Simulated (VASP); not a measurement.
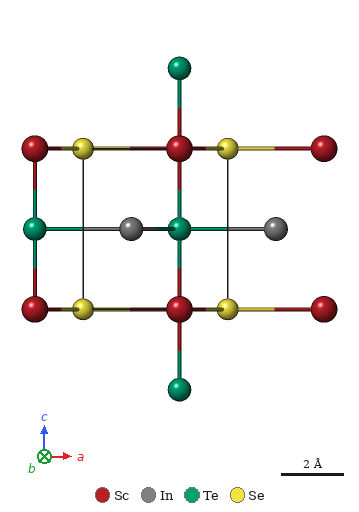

Solid ScInTeSe (a generated structure, set up in P-6m2), before the relaxation. The picture is a ball-and-stick view of the cell of the calculation, seen along the b axis.

The run lets cell and atoms move.

Theory: VASP, Kohn-Sham DFT of a periodic cell, PBE, VASP PAW PBE potentials, recommended.

Input
```
PREC = Normal ; ENCUT = 520
EDIFF = 1E-4 ; ISMEAR = 0
SIGMA = 0.15 ; LREAL = False
LASPH = True ; NELM = 60
ALGO = Fast ; ISIF = 3
LWAVE = False ; LCHARG = False
GGA = PE ; IBRION = 2
NSW = 24 ; EDIFFG = -0.08
```

Launched with:
```bash
cat potpaw_PBE.64/Sc_sv/POTCAR potpaw_PBE.64/In_d/POTCAR potpaw_PBE.64/Te/POTCAR potpaw_PBE.64/Se/POTCAR > POTCAR
mpirun -np 1 vasp_std > vasp.out
```

The structure:
```
CELL_PARAMETERS angstrom
5.40191 0.00000 0.00000
-2.70095 4.67819 0.00000
0.00000 0.00000 5.19731
ATOMIC_POSITIONS crystal
Sc 0.66667 0.33333 0.00000
In 0.33333 0.66667 0.50000
Te 0.66667 0.33333 0.50000
Se 0.00000 0.00000 0.00000
```

**Predict the outcome.**

Over 9 geometry steps the energy falls by 0.827 eV per cell of the calculation. All forces vanish by symmetry, so only the cell relaxes. Pressure: 0.94 GPa at the start and −0.03 GPa at the end. No atom moves by more than 0.005 Å relative to the cell. The volume changes by −5.6 %, with a = b 5.402 → 4.935 Å (−8.6 %), c 5.197 → 5.876 Å (+13.1 %). Some distances before and after: Sc–Te 2.599 → 2.938 Å, In–Te 3.119 → 2.850 Å, Sc–Se 3.119 → 2.850 Å. The space group stays P-6m2 (No. 187).

After the run, drawn alike:

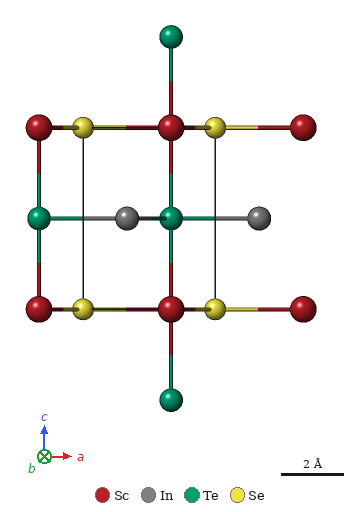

Timing: the PBE cell relaxation behind this (4 atoms in its input) took 66 s of wall time on one MPI rank of Intel Xeon 6975P-C (Granite Rapids). The host was shared, so the time is rough.
